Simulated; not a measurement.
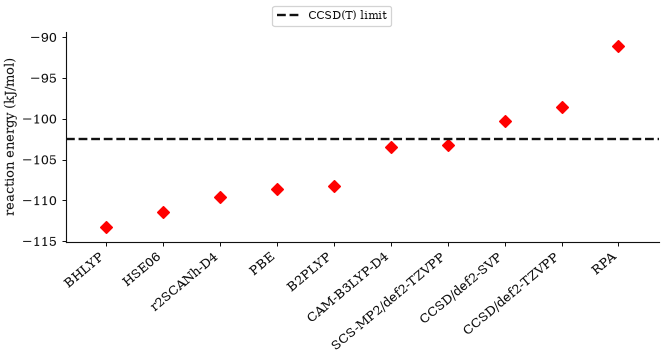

Electronic reaction energy of CH₅ClGeO ([OH][GeH2][CH2]Cl) + HI (I) → GeH₃OI ([OH][GeH2][I]) + CH₃Cl (CCl) (SMILES in brackets) at several levels (functionals in def2-TZVPP unless a basis is named), isolated molecules at PBE0-D4 triple-zeta geometries, minima by their frequencies, no zero-point or thermal terms. The line is frozen-core CCSD(T) at the basis limit (MP2 extrapolated from triple and quadruple zeta, plus CCSD(T) less MP2 in a smaller set). B2PLYP and RPA hold a correlation term that converges slowly with the basis, so part of the distance to the limit is basis error. No dispersion term is added to BHLYP, HSE06, PBE and B2PLYP. The distance of SCS-MP2/def2-TZVPP, CCSD/def2-SVP and CCSD/def2-TZVPP to the limit includes basis error. Core potentials past Kr. The limit lies 5.4 kJ/mol from CCSD(T)/def2-TZVPP, so the line itself is uncertain by a part of that.

Q: Which level comes closest to the line (CCSD(T) limit), and which misses most?

A: Closest SCS-MP2/def2-TZVPP (−103.2 kJ/mol), against −102.5 kJ/mol; farthest RPA (−91.1 kJ/mol).

Q: Give the values.

A:
```
             level  kJ/mol  less CCSD(T) limit
             BHLYP  −113.3               −10.8
             HSE06  −111.4                −8.9
        r2SCANh-D4  −109.6                −7.1
               PBE  −108.6                −6.1
            B2PLYP  −108.2                −5.7
      CAM-B3LYP-D4  −103.5                −0.9
SCS-MP2/def2-TZVPP  −103.2                −0.7
     CCSD/def2-SVP  −100.2                 2.3
   CCSD/def2-TZVPP   −98.6                 3.9
               RPA   −91.1                11.4
     CCSD(T) limit  −102.5                 0.0
```

Known limits of this run: no scalar relativity up to krypton; outer-core shells are correlated without core-valence functions, which makes the correlated values less sure; spin-orbit coupling is left out, and with I it can shift these values; one conformer of each flexible molecule.
